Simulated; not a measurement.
# RbF (001) on SrMoO3(001): work function and capacitance

Wanted: Δφ, ε and EOT of RbF (001) on SrMoO3(001).

Program: an electronic-structure code. Level of theory: plane-wave DFT, PBE, built-in PAW. Results are calculated unless marked as measured.

### Step 1. Set-up

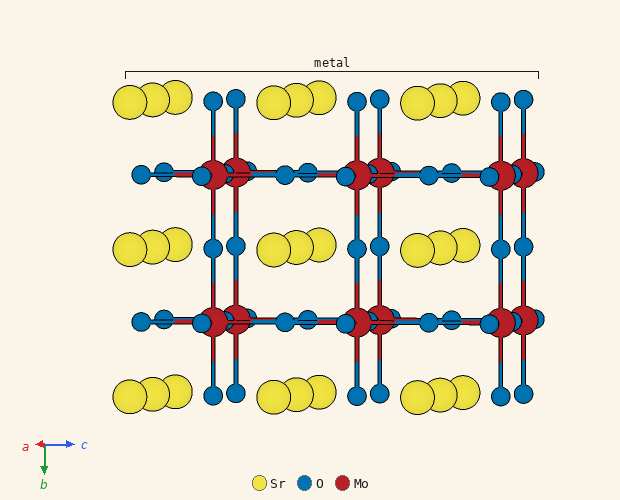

The cell as given, from the side, with the c axis across the page (strontium yellow, oxygen blue, molybdenum red). 2×2×1 cells are drawn. Some periodic images of atoms are drawn too.

The cell holds 15 atoms: 3 Sr, 9 O and 3 Mo. Its edges and angles: a = 3.995 Å, b = 3.995 Å, c = 27.875 Å, α = 90.0°, β = 90.0°, γ = 90.0°. Vacuum lies along c.

### Step 2. The bare metal

The metal alone, strained to the film's lattice, gives the work function from which the change is counted. The dipole correction removes the false field that a one-sided slab makes across the periodic vacuum, so each face gets a flat vacuum level of its own.

The input, input.yaml:

```yaml
crystal:
  lattice:
    - [3.99515331, 0.0, 0.0]
    - [0.0, 3.99515331, 0.0]
    - [0.0, 0.0, 27.8749785553]
  atoms:
    - { symbol: Sr, position: [0.0, 0.0, 0.3228702035] }
    - { symbol: O, position: [0.5, 0.5, 0.3228702035] }
    - { symbol: Mo, position: [0.5, 0.5, 0.3937221221] }
    - { symbol: O, position: [0.0, 0.5, 0.3937221221] }
    - { symbol: O, position: [0.5, 0.0, 0.3937221221] }
    - { symbol: Sr, position: [0.0, 0.0, 0.4645740407] }
    - { symbol: O, position: [0.5, 0.5, 0.4645740407] }
    - { symbol: Mo, position: [0.5, 0.5, 0.5354259593] }
    - { symbol: O, position: [0.0, 0.5, 0.5354259593] }
    - { symbol: O, position: [0.5, 0.0, 0.5354259593] }
    - { symbol: Sr, position: [0.0, 0.0, 0.6062778779] }
    - { symbol: O, position: [0.5, 0.5, 0.6062778779] }
    - { symbol: Mo, position: [0.5, 0.5, 0.6771297965] }
    - { symbol: O, position: [0.0, 0.5, 0.6771297965] }
    - { symbol: O, position: [0.5, 0.0, 0.6771297965] }
kpoints:
  mp_grid: { grid: [8, 8, 1] }
hamiltonian:
  xc: pbe
scf:
  occupations: { method: fermi_dirac, width: 0.1 }
  convergence: { dr2_threshold: 1.0e-09 }
efield:
  axis: 3
  dipole_correction: true
  ramp_position: 0.97
  ramp_width: 0.06
relax:
  f_tol: 0.01
  max_steps: 90
  constraints: [{ sites: [0, 1, 2, 3, 4, 5, 6] }]
output:
  write_potential: true
  write_density: true
  volumetric_format: npy
```

Started as:

```
$ dft run input.yaml --threads 4 --pin off --max-ram 12288MiB --backend cpu --events-out ev --progress --plain --runs-dir out
```

Numbers of over 12 decimals in the logs are rounded to 6 here.

What it wrote:

```text
Engine: dft, aarch64-unknown-linux-gnu
Pseudopotentials: kind: paw
Pseudopotential: Sr, paw, valence charge 10, recommended cutoff 420 eV (normal), Sr.paw
Pseudopotential: O, paw, valence charge 6, recommended cutoff 420 eV (normal), O.paw
Pseudopotential: Mo, paw, valence charge 14, recommended cutoff 420 eV (normal), Mo.paw
Functional definition: PBE
  parameter kappa = 0.804
  parameter beta = 0.066725
  exchange = pbe_x(kappa = kappa, mu = beta*pi^2/3)
  correlation = pbe_c(beta = beta)
Crystal: 15 atoms, lattice volume = 444.920 Å³
Basis set: ecut = 420 eV, 8709 PW (Γ), exchange–correlation on 54×54×384 points (8 copies of the dense FFT grid, shifted against one another)
Bands: 78, of which v1, the nominal top of the filled ones, is band 63 counted from 1 (62 counted from 0)
Symmetry: 8 space group operations
Space group: P4mm (ITA 99), of the structure as read, at distance tolerance 7.6e-5 Å
k-points: 15 of 64
Non-local potential: Sr, projectors of the file, l = 0: 3, l = 1: 2, l = 2: 2
Non-local potential: O, projectors of the file, l = 0: 2, l = 1: 2, l = 2: 1
Non-local potential: Mo, projectors of the file, l = 0: 3, l = 1: 2, l = 2: 2, l = 3: 1
PAW form: soft (Blöchl's): semilocal exchange-correlation on the pseudo side does not see the compensation charge
PAW one-centre angular grid: Sr, 110 points (default); XC on 64 Gauss nodes
PAW one-centre angular grid: O, 110 points (default); XC on 64 Gauss nodes
PAW one-centre angular grid: Mo, 590 points (default); XC on 64 Gauss nodes
Initial density: superposition of atomic densities (neutral atoms: chi_scale 0, normalization atom), corrected by the library's trained network
Initial wavefunctions: pseudopotential atomic-orbital guess
Functional: x = pbe(κ = 0.804, μ = 0.219515), c = pbe(β = 0.066725)
SCF iter   1: F=—  HF=-30618.909112 eV  |F-HF|=—  |Δ(HF+E_count)|=         —  Δρ=4.17e-3  dr2=2.61e-1  ethr=1.77e-3  p=-0.100 e·Å  D=-4.07e-2 V/Å  ΔV_dip=1.13 eV  dr2_dipole=1.29e-1  V_vac-E_F(+/−)=3.08/1.95 eV  ⟨swp⟩=14.6  Hψ=7145  notcnv=0  defer=5
efield: sawtooth ramp at fractional position 0.9700 (set: `efield.ramp_position`, or a place that a band, a saddle search or an elastic batch's reference lends), width 0.0600; the density the first Hamiltonian is built on has a dipole p = -0.100 e·Å; the dipole correction subtracts the counter field D = -4.07e-2 V/Å, which shifts the + side's vacuum level by +1.13 eV against the − side's; the planar-averaged density in the ramp window peaks in size at 2.6e-5 e/Å³
preconditioner: auto → LDOS  [metal: Δε(μ)=0.053 eV  Ē_g=12.198 eV  σ=0.100 eV  W_gap=0.13  n_scr=70 (ndim 8)  ℏωp=17.2 eV  f_vac=0.537  D(μ)=4.57/eV (n_scr^D=12)  β→1.0]
SCF iter   2: F=—  HF=-30618.906208 eV  |F-HF|=—  |Δ(HF+E_count)|=   2.90e-3  Δρ=3.43e-3  dr2=7.88e-2  ethr=2.07e-4  p=-0.078 e·Å  D=-3.17e-2 V/Å  ΔV_dip=0.88 eV  dr2_dipole=5.71e-3  V_vac-E_F(+/−)=2.94/2.05 eV  ⟨swp⟩=2.3  Hψ=2003  notcnv=0  defer=11
SCF iter   3: F=—  HF=-30618.898901 eV  |F-HF|=—  |Δ(HF+E_count)|=   7.31e-3  Δρ=8.98e-4  dr2=3.77e-3  ethr=6.26e-5  p=-0.074 e·Å  D=-3.02e-2 V/Å  ΔV_dip=0.84 eV  dr2_dipole=9.40e-5  V_vac-E_F(+/−)=2.90/2.06 eV  ⟨swp⟩=2.1  Hψ=1908  notcnv=0  defer=11
SCF iter   4: F=—  HF=-30618.898442 eV  |F-HF|=—  |Δ(HF+E_count)|=   4.59e-4  Δρ=2.06e-4  dr2=2.37e-4  ethr=2.99e-6  p=-0.074 e·Å  D=-2.99e-2 V/Å  ΔV_dip=0.83 eV  dr2_dipole=1.03e-4  V_vac-E_F(+/−)=2.90/2.07 eV  ⟨swp⟩=2.0  Hψ=1899  notcnv=0  defer=11
SCF iter   5: F=—  HF=-30618.898538 eV  |F-HF|=—  |Δ(HF+E_count)|=   9.66e-5  Δρ=6.63e-5  dr2=5.72e-5  ethr=1.88e-7  p=-0.072 e·Å  D=-2.92e-2 V/Å  ΔV_dip=0.81 eV  dr2_dipole=9.49e-8  V_vac-E_F(+/−)=2.90/2.08 eV  ⟨swp⟩=2.3  Hψ=1947  notcnv=0  defer=11
SCF iter   6: F=—  HF=-30618.900494 eV  |F-HF|=—  |Δ(HF+E_count)|=   1.96e-3  Δρ=2.42e-5  dr2=1.34e-5  ethr=4.54e-8  p=-0.071 e·Å  D=-2.88e-2 V/Å  ΔV_dip=0.80 eV  dr2_dipole=1.08e-6  V_vac-E_F(+/−)=2.89/2.09 eV  ⟨swp⟩=2.3  Hψ=2103  notcnv=0  defer=11
SCF iter   7: F=—  HF=-30618.900507 eV  |F-HF|=—  |Δ(HF+E_count)|=   1.32e-5  Δρ=2.42e-5  dr2=4.85e-6  ethr=1.06e-8  p=-0.070 e·Å  D=-2.84e-2 V/Å  ΔV_dip=0.79 eV  dr2_dipole=1.86e-6  V_vac-E_F(+/−)=2.89/2.10 eV  ⟨swp⟩=2.7  Hψ=1671  notcnv=0  defer=11
SCF iter   8: F=—  HF=-30618.901252 eV  |F-HF|=—  |Δ(HF+E_count)|=   7.45e-4  Δρ=1.29e-5  dr2=1.05e-6  ethr=3.85e-9  p=-0.069 e·Å  D=-2.81e-2 V/Å  ΔV_dip=0.78 eV  dr2_dipole=3.21e-7  V_vac-E_F(+/−)=2.90/2.11 eV  ⟨swp⟩=2.7  Hψ=1795  notcnv=0  defer=10
SCF iter   9: F=—  HF=-30618.901252 eV  |F-HF|=—  |Δ(HF+E_count)|=   2.67e-7  Δρ=4.84e-6  dr2=1.14e-7  ethr=8.36e-10  p=-0.069 e·Å  D=-2.80e-2 V/Å  ΔV_dip=0.78 eV  dr2_dipole=5.94e-12  V_vac-E_F(+/−)=2.89/2.11 eV  ⟨swp⟩=2.3  Hψ=1789  notcnv=0  defer=10
SCF iter  10: F=—  HF=-30618.901252 eV  |F-HF|=—  |Δ(HF+E_count)|=   1.00e-7  Δρ=1.63e-6  dr2=1.67e-8  ethr=9.04e-11  p=-0.069 e·Å  D=-2.80e-2 V/Å  ΔV_dip=0.78 eV  dr2_dipole=3.33e-10  V_vac-E_F(+/−)=2.90/2.11 eV  ⟨swp⟩=2.5  Hψ=1853  notcnv=0  defer=10
SCF iter  11: F=—  HF=-30618.901252 eV  |F-HF|=—  |Δ(HF+E_count)|=   1.32e-8  Δρ=6.39e-7  dr2=4.39e-9  ethr=1.32e-11  p=-0.069 e·Å  D=-2.80e-2 V/Å  ΔV_dip=0.78 eV  dr2_dipole=1.14e-9  V_vac-E_F(+/−)=2.90/2.11 eV  ⟨swp⟩=2.6  Hψ=1799  notcnv=0  defer=10
SCF iter  12: F=—  HF=-30618.901252 eV  |F-HF|=—  |Δ(HF+E_count)|=   2.62e-9  Δρ=2.26e-7  dr2=1.10e-9  ethr=3.48e-12  p=-0.069 e·Å  D=-2.80e-2 V/Å  ΔV_dip=0.78 eV  dr2_dipole=6.59e-10  V_vac-E_F(+/−)=2.89/2.11 eV  ⟨swp⟩=2.5  Hψ=1713  notcnv=0  defer=10
SCF iter  13: F=-30618.901252 eV  HF=-30618.901252 eV  |F-HF|=2.00e-10  |Δ(HF+E_count)|=  4.91e-10  Δρ=1.12e-7  dr2=1.91e-10  ethr=1.00e-12  p=-0.069 e·Å  D=-2.80e-2 V/Å  ΔV_dip=0.78 eV  dr2_dipole=9.86e-11  V_vac-E_F(+/−)=2.89/2.11 eV  ⟨swp⟩=9.1  Hψ=7415  notcnv=0
WARN: efield: at this solve's end the planar-averaged density reaches 1.13e-5 e/Å³ inside the ramp window [0.9341, 0.0659] (bound 1e-5 e/Å³); the window's nearer edge stands 7.16 Å from this solve's nearest atom along the axis. Its work functions, free energy, forces, stress, dipole, levels and responses can be off, and this figure does not tell by how much. A short vacuum, a low `basis.ecutwfc` or `basis.ecutrho_ratio` and negative occupations (`scf.occupations.method`) can put density there. See the manual's quickstart, § The vacuum guard
SCF 1 converged in 13 iterations: F = -30618.901252 eV  dr2 = 1.91e-10
  greatest PAW one-centre occupation: 0.998 electrons in one spin orbital (limit 2), on the Mo atom at site 7 (counted from 0), in its partial waves of l = 0
[...]
preconditioner: auto → LDOS  [metal: Δε(μ)=0.121 eV  Ē_g=12.249 eV  σ=0.100 eV  W_gap=0.28  n_scr=70 (ndim 8)  ℏωp=17.2 eV  f_vac=0.538  D(μ)=4.93/eV (n_scr^D=12)  β→1.0]
SCF iter   2: F=—  HF=-30618.994977 eV  |F-HF|=—  |Δ(HF+E_count)|=   8.47e-5  Δρ=1.78e-4  dr2=2.71e-4  ethr=4.10e-7  p=-0.078 e·Å  D=-3.17e-2 V/Å  ΔV_dip=0.88 eV  dr2_dipole=4.01e-5  V_vac-E_F(+/−)=2.99/2.11 eV  ⟨swp⟩=2.0  Hψ=2067  notcnv=0  defer=17
SCF iter   3: F=—  HF=-30618.994924 eV  |F-HF|=—  |Δ(HF+E_count)|=   5.31e-5  Δρ=2.75e-5  dr2=4.32e-6  ethr=2.15e-7  p=-0.079 e·Å  D=-3.20e-2 V/Å  ΔV_dip=0.89 eV  dr2_dipole=3.54e-7  V_vac-E_F(+/−)=3.00/2.11 eV  ⟨swp⟩=2.0  Hψ=1959  notcnv=0  defer=17
SCF iter   4: F=—  HF=-30618.997732 eV  |F-HF|=—  |Δ(HF+E_count)|=   2.81e-3  Δρ=1.66e-5  dr2=6.42e-7  ethr=3.43e-9  p=-0.079 e·Å  D=-3.20e-2 V/Å  ΔV_dip=0.89 eV  dr2_dipole=4.80e-8  V_vac-E_F(+/−)=3.00/2.11 eV  ⟨swp⟩=3.0  Hψ=2475  notcnv=0  defer=17
SCF iter   5: F=—  HF=-30618.997732 eV  |F-HF|=—  |Δ(HF+E_count)|=   2.04e-7  Δρ=6.33e-6  dr2=1.95e-7  ethr=5.10e-10  p=-0.079 e·Å  D=-3.20e-2 V/Å  ΔV_dip=0.89 eV  dr2_dipole=9.36e-8  V_vac-E_F(+/−)=3.00/2.11 eV  ⟨swp⟩=2.0  Hψ=1818  notcnv=0  defer=17
SCF iter   6: F=—  HF=-30618.997732 eV  |F-HF|=—  |Δ(HF+E_count)|=   7.11e-8  Δρ=2.33e-6  dr2=2.37e-8  ethr=1.55e-10  p=-0.079 e·Å  D=-3.20e-2 V/Å  ΔV_dip=0.89 eV  dr2_dipole=5.25e-9  V_vac-E_F(+/−)=3.00/2.11 eV  ⟨swp⟩=2.4  Hψ=1750  notcnv=0  defer=17
SCF iter   7: F=—  HF=-30618.997732 eV  |F-HF|=—  |Δ(HF+E_count)|=   4.87e-9  Δρ=7.97e-7  dr2=7.88e-9  ethr=1.88e-11  p=-0.079 e·Å  D=-3.20e-2 V/Å  ΔV_dip=0.89 eV  dr2_dipole=4.59e-9  V_vac-E_F(+/−)=3.00/2.11 eV  ⟨swp⟩=2.0  Hψ=1909  notcnv=0  defer=17
SCF iter   8: F=—  HF=-30618.997732 eV  |F-HF|=—  |Δ(HF+E_count)|=  5.31e-10  Δρ=2.06e-7  dr2=1.12e-9  ethr=6.25e-12  p=-0.079 e·Å  D=-3.20e-2 V/Å  ΔV_dip=0.89 eV  dr2_dipole=8.35e-10  V_vac-E_F(+/−)=3.00/2.11 eV  ⟨swp⟩=2.0  Hψ=1651  notcnv=0  defer=17
SCF iter   9: F=-30618.997732 eV  HF=-30618.997732 eV  |F-HF|=1.93e-10  |Δ(HF+E_count)|=  2.91e-11  Δρ=1.12e-7  dr2=1.49e-10  ethr=1.00e-12  p=-0.079 e·Å  D=-3.20e-2 V/Å  ΔV_dip=0.89 eV  dr2_dipole=9.88e-11  V_vac-E_F(+/−)=3.00/2.11 eV  ⟨swp⟩=8.1  Hψ=6994  notcnv=0
WARN: efield: at this solve's end the planar-averaged density reaches 1.10e-5 e/Å³ inside the ramp window [0.9341, 0.0659] (bound 1e-5 e/Å³); the window's nearer edge stands 7.14 Å from this solve's nearest atom along the axis. Its work functions, free energy, forces, stress, dipole, levels and responses can be off, and this figure does not tell by how much. A short vacuum, a low `basis.ecutwfc` or `basis.ecutrho_ratio` and negative occupations (`scf.occupations.method`) can put density there. See the manual's quickstart, § The vacuum guard
SCF 4 converged in 9 iterations: F = -30618.997732 eV  dr2 = 1.49e-10
relax step   4: F+E_penalty+E_count = -30618.99773211 eV  Δ(F+E_penalty+E_count) = -3.735e-4 eV  max|allowed force component| = 9.379e-3 eV/Å  Δτ_max = 0.0049 Å  (9 SCF iters, accepted)
NSCF: frozen V_eff on 15 k-points
the band table was solved once a step of the walk had ended and its energy, with any forces and stress, was formed, with the checks that follow a solve (6283 applications of the Hamiltonian). They found nothing against the state; the energy, forces and stress were not computed again (output.eigenvalues in the input reference)
WARN: The output density's exchange-correlation potential varies sharply where the density is thin. Do not read a vacuum level from v_tot or v_xc, or from such a field of the output density. On a cell that repeats whose density bears no net charge and no dipole along the vacuum's axis use v_es (v_loc + v_h of the components); under efield.dipole_correction with no amplitude use v_es + v_field, which holds any externa [...]
SCF converged after 9 iterations
Free energy (F): -30618.997732 eV
Harris-Foulkes:  -30618.997732 eV  (|F-HF|=1.93e-10)
Internal energy: -30618.822816 eV  (E = F + TS)
E sigma→0 (E₀):  -30618.910274 eV
Entropy (-TS):   -0.174916 eV (-11.661 meV/atom)
Fermi energy:    4.401130 eV
Dipole field:    D = -0.032015 V/Å  (p = -0.078718 e·Å, saw-weighted, corrected)
Work function:   Φ+ = 2.9979 eV   Φ− = 2.1054 eV
Levels:          The Fermi level and band energies are counted from a zero that moves with the ramp; work functions are not
Vacuum region:   at the solve's end the planar-averaged density reaches 1.10e-5 e/Å³ inside the ramp window [0.9341, 0.0659] (bound 1e-5 e/Å³)
--- Per-component energies (eV) ---
  E_band       = -1684.154612
  E_kinetic    = 3629.828364
  E_local      = -147897.119213  (includes V_loc(G=0)·N_el)
  E_nonlocal   = 1462.113257
  E_hartree    = 72005.182922
  E_xc         = -1733.835442
  E_vxc        = -2019.677516  (∫ρ·V_xc dr)
  E_paw        = -19107.306993  (= ΣΔE_a)
  E_vpaw       = -870.671589  (= ΣTr[D̂ρ^β])
  E_aug_tail   = 0.022133  (compensation charges beyond the density's cutoff)
  E_efield     = 0.001260  (sawtooth field / dipole correction)
  E_vefield    = 0.987861  (∫n·V_field dr)
  E_ewald      = 61022.290897
  E_smearing   = -0.174916  (= −TS)
  E_closure    = -0.000000  (closes the sum)
  Σ components = -30618.997732   (vs F -30618.997732, Δ=0.00e0)
--- Forces (eV/Å), atoms counted from 1 ---
  atom   1  Sr    -0.00000000     0.00000000     0.78771312
  atom   2  O      0.00000000     0.00000000    -1.01046733
  atom   3  Mo     0.00000000     0.00000000    -0.29236318
  atom   4  O      0.00000000     0.00000000    -0.05370408
  atom   5  O     -0.00000000     0.00000000    -0.05370408
  atom   6  Sr    -0.00000000     0.00000000     0.18118846
  atom   7  O     -0.00000000     0.00000000     0.45281750
  atom   8  Mo     0.00000000     0.00000000     0.00203853
  atom   9  O     -0.00000000     0.00000000    -0.00802485
  atom  10  O     -0.00000000     0.00000000    -0.00802485
  atom  11  Sr    -0.00000000     0.00000000     0.00937874
  atom  12  O      0.00000000     0.00000000    -0.00553085
  atom  13  Mo    -0.00000000     0.00000000     0.00878542
  atom  14  O     -0.00000000     0.00000000    -0.00504255
  atom  15  O     -0.00000000     0.00000000    -0.00504255
  max |Σ_I F_I| component: 1.74e-5 eV/Å
--- Band table (eV; the first three rows and the last of 15) ---
  k-point 0: bands = [... 59 lower, 0.8681, 2.5205, 2.6516, 2.9034, 2.9034, 2.9397, 3.9454, 3.9454, ... 11 higher]
  k-point 1: bands = [... 59 lower, 0.7292, 2.8946, 2.9979, 3.1017, 3.2335, 3.4046, 3.9590, 4.0361, ... 11 higher]
  k-point 2: bands = [... 59 lower, 0.8505, 2.9506, 3.8907, 3.9251, 4.0110, 4.0622, 4.2993, 4.4523, ... 11 higher]
  k-point 14: bands = [... 59 lower, 1.6360, 5.2297, 5.2297, 5.5914, 5.5914, 5.8280, 5.8828, 5.9796, ... 11 higher]
--- Relaxed structure (4 steps of the walk, 4 accepted, 0 SCFs on fresh bases) ---
  F+E_penalty+E_count = -30618.99773211 eV   max|allowed force component| = 9.379e-3 eV/Å
  atoms:
    - { symbol: Sr, position: [0.0, 0.0, 0.3228702035] }
    - { symbol: O, position: [0.5, 0.5, 0.3228702035] }
    - { symbol: Mo, position: [0.5, 0.5, 0.3937221221] }
    - { symbol: O, position: [0.0, 0.5, 0.3937221221] }
    - { symbol: O, position: [0.5, 0.0, 0.3937221221] }
    - { symbol: Sr, position: [0.0, 0.0, 0.4645740407] }
    - { symbol: O, position: [0.5, 0.5, 0.4645740407] }
    - { symbol: Mo, position: [0.5, 0.5, 0.534948] }
    - { symbol: O, position: [0, 0.5, 0.535120] }
    - { symbol: O, position: [0.5, 0.0, 0.535120] }
    - { symbol: Sr, position: [0, 0.0, 0.612254] }
    - { symbol: O, position: [0.5, 0.5, 0.606443] }
    - { symbol: Mo, position: [0.5, 0.5, 0.675793] }
    - { symbol: O, position: [0, 0.5, 0.677937] }
    - { symbol: O, position: [0.5, 0.0, 0.677937] }
```

It took 76 s on 4 threads of Arm Neoverse V1, shared host; peak memory 1.2 GiB; 5 min of CPU time.

This run has no spin polarisation, although Mo can carry a moment.

Step by step:

| step | energy less that of the first step (eV) | largest force component (eV/Å) |
| --- | --- | --- |
| 1 | 0.0000 | 1.6553 |
| 2 | -0.0795 | 0.4543 |
| 3 | -0.0961 | 0.0500 |
| 4 | -0.0965 | 0.0094 |

The run keeps the 8 symmetry operations that it works with, so distortions that break them were not tested.

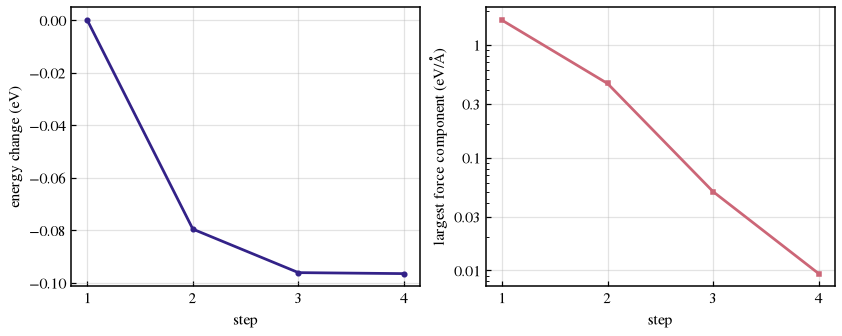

Energy and largest force along the relaxation.

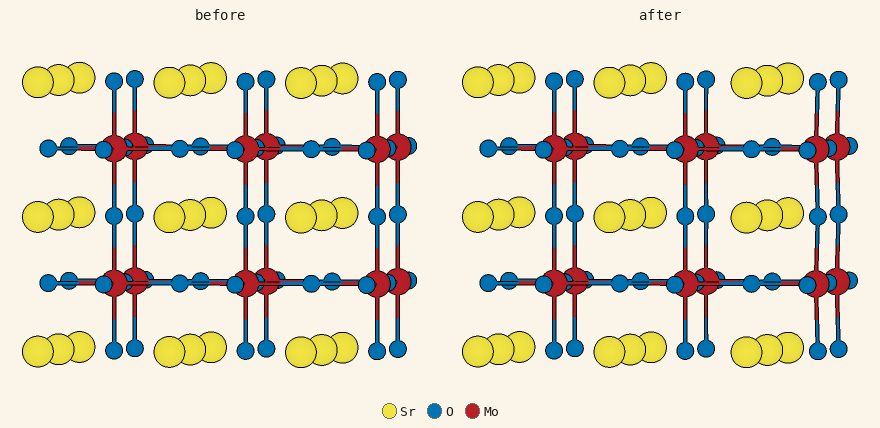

The structure before and after the relaxation, drawn at the same scale.

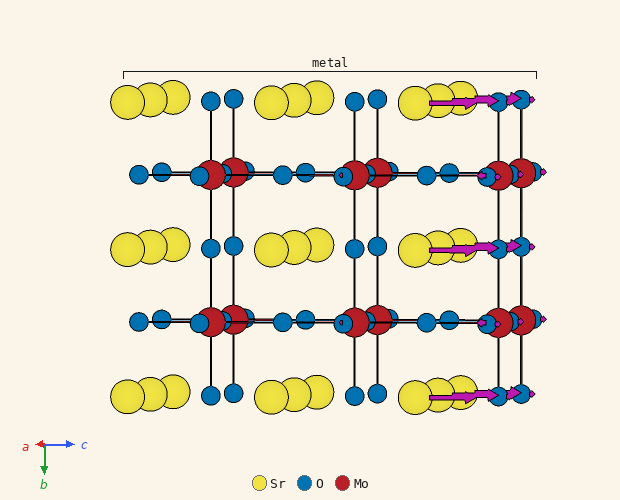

Displacements in the relaxation, exaggerated; the longest in the cell stands for 0.17 Å. 2×2×1 cells are drawn. Some periodic images of atoms are drawn too.

The atoms that moved most (Å):

| atom | dx | dy | dz | length |
| --- | --- | --- | --- | --- |
| Sr11 | 0.000 | 0.000 | 0.167 | 0.167 |
| Mo13 | 0.000 | 0.000 | -0.037 | 0.037 |
| O15 | 0.000 | 0.000 | 0.023 | 0.023 |
| O14 | 0.000 | 0.000 | 0.023 | 0.023 |
| Mo8 | 0.000 | 0.000 | -0.013 | 0.013 |
| O9 | 0.000 | 0.000 | -0.009 | 0.009 |
| O10 | 0.000 | 0.000 | -0.009 | 0.009 |

This step gave:

- energy at zero smearing: -30618.9103 eV
- work function, upper face: 2.998 eV
- work function, lower face: 2.105 eV
- dipole along the normal: -0.07872 e·Å
- step between the vacuum levels: 0.8925 eV

Running mean over 3.95 and then 2.825 Å of the planar mean; the ramp of the sawtooth is left out. The electron's electrostatic potential energy less the Fermi level by z:

| z (Å) | electron's electrostatic potential energy less the Fermi level (eV) |
| --- | --- |
| 4 | 2.02 |
| 5 | 1.81 |
| 6 | 0.776 |
| 7 | -1.33 |
| 8 | -4.19 |
| 9 | -7.01 |
| 10 | -8.95 |
| 11 | -9.81 |
| 12 | -9.88 |
| 13 | -9.83 |
| 14 | -9.60 |
| 15 | -9.49 |
| 16 | -9.50 |
| 17 | -9.52 |
| 18 | -8.46 |
| 19 | -6.16 |
| 20 | -2.83 |
| 21 | 0.249 |
| 22 | 2.26 |
| 23 | 2.96 |
| 24 | 2.99 |

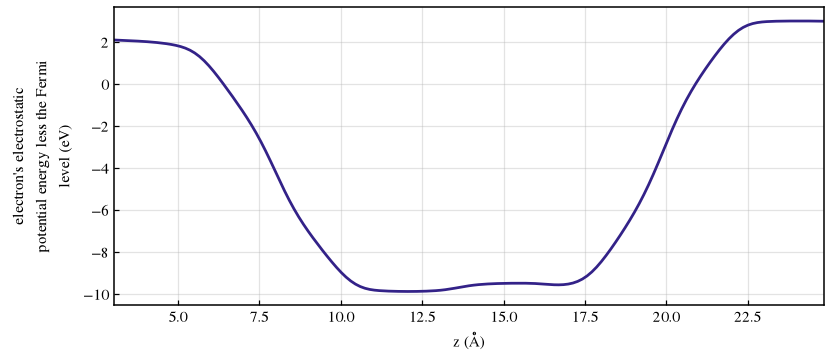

Electron's electrostatic potential energy less the Fermi level against z.

The relaxation took 4 steps and lowered the energy by 0.096 eV; the largest force on the free atoms ends at 0.0094 eV/Å.

The work function of the upper face is 3.00 eV.

(Continued in part 2 of 5.)

[Logs are printed without paths, hosts, clocks, repeated set-up lines and the standing remarks that a program may print on its own settings, such as how far it seeks lower states.]

[Hosts, paths, dates, database ids (printed as entryN), source tags and the programs' standing remarks are cut or masked in the printed files.]

[Maps of the electrostatic potential energy from the program leave out the sawtooth potential of an applied field or a dipole correction, so their vacuum need not be flat; planar profiles and work functions include it.]
